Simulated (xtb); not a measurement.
# Run report: C3H10Si, geometry relaxation (part 1 of 3)

- system: C3H10Si (Si(iPr)H3), SMILES [H][Si]([H])([H])C(C)C
- method: GFN2-xTB (xtb 6.7.1)

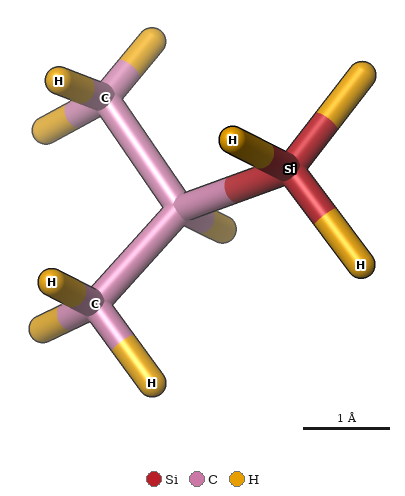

Fig. 1: The structure as given in the input (stick view, seen at a tilt).

**Input file (mol.xyz)**
```
14

Si     0.20816000     0.34846000    -1.70805000
C      0.16905000     0.34385000     0.19459000
C      1.04724000    -0.89116000     0.79408000
C     -1.22487000     0.25306000     0.86268000
H      0.74083000     1.21512000     0.63026000
H      1.94024000    -0.81310000     0.52990000
H      0.47701000    -1.74312000     0.45134000
H      0.93828000    -0.81225000     1.85568000
H     -1.18518000     0.37099000     1.91513000
H     -1.79856000     1.18992000     0.45453000
H     -1.74742000    -0.60680000     0.48176000
H      1.58665000     0.38511000    -2.19650000
H     -0.42650000     1.53035000    -2.15132000
H     -0.49726000    -0.80209000    -2.22486000
```

Run as:
```bash
xtb mol.xyz --ohess loose > out.txt
```

**The program's output**
```
* xtb version 6.7.1
   ID    Z sym.   atoms
    1   14 Si     1
    2    6 C      2-4
    3    1 H      5-14

           -------------------------------------------------
          |                Calculation Setup                |
           -------------------------------------------------

          program call               : xtb mol.xyz --ohess loose
          coordinate file            : mol.xyz
          omp threads                :                     1

           -------------------------------------------------
          |                 G F N 2 - x T B                 |
           -------------------------------------------------

      * Hamiltonian:
        H0-scaling (s, p, d)           1.850000    2.230000    2.230000
        zeta-weighting                 0.500000
      * Dispersion:
        s8                             2.700000
        a1                             0.520000
        a2                             5.000000
        s9                             5.000000
      * Repulsion:
        kExp                           1.500000    1.000000
        rExp                           1.000000
      * Coulomb:
        alpha                          2.000000
        third order                    shell-resolved
        anisotropic                    true
        a3                             3.000000
        a5                             4.000000
        cn-shift                       1.200000
        cn-exp                         4.000000
        max-rad                        5.000000

          ...................................................
          :                      SETUP                      :
          :.................................................:
          :  # basis functions                  32          :
          :  # atomic orbitals                  31          :
          :  # shells                           19          :
          :  # electrons                        26          :
          :  max. iterations                   250          :
          :  Hamiltonian                  GFN2-xTB          :
          :  restarted?                      false          :
          :  GBSA solvation                  false          :
          :  PC potential                    false          :
          :  electronic temp.          300.0000000     K    :
          :  accuracy                    1.0000000          :
          :  -> integral cutoff          0.2500000E+02      :
          :  -> integral neglect         0.1000000E-07      :
          :  -> SCF convergence          0.1000000E-05 Eh   :
          :  -> wf. convergence          0.1000000E-03 e    :
          :  Broyden damping             0.4000000          :
          :  net charge                          0          :
          :  unpaired electrons                  0          :
          ...................................................

 iter      E             dE          RMSdq      gap      omega  full diag
   1    -13.3439303 -0.133439E+02  0.426E+00    6.63       0.0  T
   2    -13.4255597 -0.816294E-01  0.183E+00    5.70       1.0  T
   3    -13.4265816 -0.102191E-02  0.142E+00    5.90       1.0  T
   4    -13.4270329 -0.451250E-03  0.674E-01    5.84       1.0  T
   5    -13.4268769  0.155950E-03  0.471E-01    5.91       1.0  T
   6    -13.4271233 -0.246360E-03  0.125E-01    5.86       1.0  T
   7    -13.4271277 -0.444977E-05  0.350E-02    5.85       1.0  T
   8    -13.4271283 -0.539790E-06  0.103E-02    5.85       2.6  T
   9    -13.4271284 -0.171310E-06  0.182E-03    5.85      14.7  T
  10    -13.4271284 -0.741824E-10  0.790E-04    5.85      33.8  T
  11    -13.4271284 -0.162888E-08  0.210E-04    5.85     127.5  T

   *** convergence criteria satisfied after 11 iterations ***

         #    Occupation            Energy/Eh            Energy/eV
      -------------------------------------------------------------
         1        2.0000           -0.7211322             -19.6230
       ...           ...                  ...                  ...
         7        2.0000           -0.4678953             -12.7321
         8        2.0000           -0.4607085             -12.5365
         9        2.0000           -0.4368434             -11.8871
        10        2.0000           -0.4288110             -11.6685
        11        2.0000           -0.4246845             -11.5563
        12        2.0000           -0.4133136             -11.2468
        13        2.0000           -0.3914377             -10.6516 (HOMO)
        14                         -0.1764056              -4.8002 (LUMO)
        15                         -0.1713582              -4.6629
        16                         -0.1657573              -4.5105
        17                         -0.0865331              -2.3547
        18                         -0.0819372              -2.2296
       ...                                ...                  ...
        31                          0.8213481              22.3500
      -------------------------------------------------------------
                  HL-Gap            0.2150320 Eh            5.8513 eV
             Fermi-level           -0.2839217 Eh           -7.7259 eV

 SCC (total)                   0 d,  0 h,  0 min,  0.006 sec
 SCC setup                      ...        0 min,  0.000 sec (  2.227%)
 Dispersion                     ...        0 min,  0.000 sec (  1.093%)
 classical contributions        ...        0 min,  0.000 sec (  0.333%)
 integral evaluation            ...        0 min,  0.001 sec ( 15.244%)
 iterations                     ...        0 min,  0.003 sec ( 47.727%)
 molecular gradient             ...        0 min,  0.002 sec ( 31.526%)
 printout                       ...        0 min,  0.000 sec (  1.693%)

         :::::::::::::::::::::::::::::::::::::::::::::::::::::
         ::                     SUMMARY                     ::
         :::::::::::::::::::::::::::::::::::::::::::::::::::::
         :: total energy             -13.209350097440 Eh    ::
         :: gradient norm              0.257281523677 Eh/a0 ::
         :: HOMO-LUMO gap              5.851319569583 eV    ::
         ::.................................................::
         :: SCC energy               -13.427114648076 Eh    ::
         :: -> isotropic ES            0.014457613382 Eh    ::
         :: -> anisotropic ES          0.006029479809 Eh    ::
         :: -> anisotropic XC          0.008382583110 Eh    ::
         :: -> dispersion             -0.007842784936 Eh    ::
         :: repulsion energy           0.217764550636 Eh    ::
         :: add. restraining           0.000000000000 Eh    ::
         :: total charge              -0.000000000000 e     ::
         :::::::::::::::::::::::::::::::::::::::::::::::::::::

      -----------------------------------------------------------
     |                   =====================                   |
     |                        A N C O P T                        |
     |                   =====================                   |
     |               Approximate Normal Coordinate               |
     |                Rational Function Optimizer                |
      -----------------------------------------------------------
      -----------------------------------------------------------
     |                   =====================                   |
     |                        A N C O P T                        |
     |                   =====================                   |
     |               Approximate Normal Coordinate               |
     |                Rational Function Optimizer                |
      -----------------------------------------------------------

          ...................................................
          :                      SETUP                      :
          :.................................................:
          :   optimization level             loose          :
          :   max. optcycles                   200          :
          :   ANC micro-cycles                  20          :
          :   degrees of freedom                36          :
          :.................................................:
          :   RF solver                   davidson          :
          :   write xtbopt.log                true          :
          :   linear?                        false          :
          :   energy convergence         0.5000000E-04 Eh   :
          :   grad. convergence          0.4000000E-02 Eh/α :
          :   maxmium RF displ.          1.0000000          :
          :   Hlow (freq-cutoff)         0.1000000E-01      :
          :   Hmax (freq-cutoff)         5.0000000          :
          :   S6 in model hess.         20.0000000          :
          ...................................................

generating ANC from exact Hessian ...
Using Lindh-Hessian (1995)
 Shifting diagonal of input Hessian by    8.5219472244488226E-003
 Lowest  eigenvalues of input Hessian
    0.000000    0.000000    0.000000    0.000000    0.000000    0.000000
    0.010000    0.012272    0.014129    0.015173    0.016513    0.018075
    0.024101    0.026646    0.031300    0.040242    0.043770    0.044706
 Highest eigenvalues
    0.902237    0.935685    1.118483    1.247355    1.263333    1.646599

........................................................................
.............................. CYCLE    1 ..............................
........................................................................

 iter      E             dE          RMSdq      gap      omega  full diag
   1    -13.4271284 -0.134271E+02  0.374E-05    5.85       0.0  T
   2    -13.4271284 -0.347811E-11  0.311E-05    5.85     860.4  T
   3    -13.4271284 -0.273559E-12  0.207E-05    5.85    1292.7  T
     SCC iter.                  ...        0 min,  0.001 sec
     gradient                   ...        0 min,  0.002 sec
 * total energy  :   -13.2093501 Eh     change       -0.6468781E-10 Eh
   gradient norm :     0.2572817 Eh/α   predicted     0.0000000E+00 (-100.00%)
   displ. norm   :     0.2765863 α      lambda       -0.5321548E-01
   maximum displ.:     0.1279901 α      in ANC's #36, #32, #13, ...

........................................................................
.............................. CYCLE    2 ..............................
........................................................................

 iter      E             dE          RMSdq      gap      omega  full diag
   1    -13.4270991 -0.134271E+02  0.529E-01    5.78       0.0  T
   2    -13.4273265 -0.227446E-03  0.363E-01    5.82       1.0  T
   3    -13.4273306 -0.409636E-05  0.133E-01    5.80       1.0  T
   4    -13.4273393 -0.863870E-05  0.658E-02    5.82       1.0  T
   5    -13.4273432 -0.388544E-05  0.312E-02    5.81       1.0  T
   6    -13.4273433 -0.135146E-06  0.738E-03    5.81       3.6  T
   7    -13.4273433 -0.306871E-07  0.216E-03    5.81      12.4  T
   8    -13.4273433 -0.154859E-08  0.521E-04    5.81      51.3  T
   9    -13.4273433 -0.296541E-09  0.304E-04    5.81      87.9  T
     SCC iter.                  ...        0 min,  0.002 sec
     gradient                   ...        0 min,  0.002 sec
 * total energy  :   -13.2408268 Eh     change       -0.3147673E-01 Eh
   gradient norm :     0.0664812 Eh/α   predicted    -0.2864322E-01 (  -9.00%)
   displ. norm   :     0.1692386 α      lambda       -0.7018328E-02
   maximum displ.:     0.0634421 α      in ANC's #32, #5, #16, ...

........................................................................
.............................. CYCLE    3 ..............................
........................................................................

 iter      E             dE          RMSdq      gap      omega  full diag
   1    -13.4300844 -0.134301E+02  0.341E-01    5.72       0.0  T
   2    -13.4301164 -0.319492E-04  0.241E-01    5.73       1.0  T
   3    -13.4301149  0.149513E-05  0.421E-02    5.72       1.0  T
   4    -13.4301189 -0.405257E-05  0.360E-02    5.73       1.0  T
   5    -13.4301198 -0.895813E-06  0.114E-02    5.72       2.4  T
   6    -13.4301199 -0.602516E-07  0.382E-03    5.72       7.0  T
   7    -13.4301199 -0.591504E-08  0.134E-03    5.72      19.9  T
   8    -13.4301199 -0.838014E-09  0.224E-04    5.72     119.6  T
   9    -13.4301199 -0.240856E-10  0.813E-05    5.72     328.6  T
     SCC iter.                  ...        0 min,  0.002 sec
     gradient                   ...        0 min,  0.002 sec
 * total energy  :   -13.2448085 Eh     change       -0.3981679E-02 Eh
   gradient norm :     0.0137851 Eh/α   predicted    -0.3609672E-02 (  -9.34%)
   displ. norm   :     0.0950742 α      lambda       -0.5218269E-03
   maximum displ.:     0.0578500 α      in ANC's #5, #3, #16, ...

........................................................................
.............................. CYCLE    4 ..............................
........................................................................

 iter      E             dE          RMSdq      gap      omega  full diag
   1    -13.4293688 -0.134294E+02  0.123E-01    5.69       0.0  T
   2    -13.4293701 -0.131305E-05  0.835E-02    5.69       1.0  T
   3    -13.4293700  0.123955E-06  0.105E-02    5.68       2.6  T
   4    -13.4293703 -0.371185E-06  0.121E-02    5.69       2.2  T
   5    -13.4293705 -0.119579E-06  0.315E-03    5.69       8.5  T
   6    -13.4293705 -0.221795E-08  0.928E-04    5.69      28.8  T
   7    -13.4293705 -0.398432E-09  0.280E-04    5.69      95.4  T
     SCC iter.                  ...        0 min,  0.002 sec
     gradient                   ...        0 min,  0.003 sec
 * total energy  :   -13.2450979 Eh     change       -0.2893690E-03 Eh
   gradient norm :     0.0070447 Eh/α   predicted    -0.2632701E-03 (  -9.02%)
   displ. norm   :     0.0366165 α      lambda       -0.1109477E-03
   maximum displ.:     0.0180781 α      in ANC's #3, #5, #24, ...

........................................................................
.............................. CYCLE    5 ..............................
........................................................................
```

Time and hardware: the xtb run behind this (14 atoms in its input) took 0.5 s (wall time) on one thread of Intel Xeon at 2.7 GHz. The host was shared with other jobs.
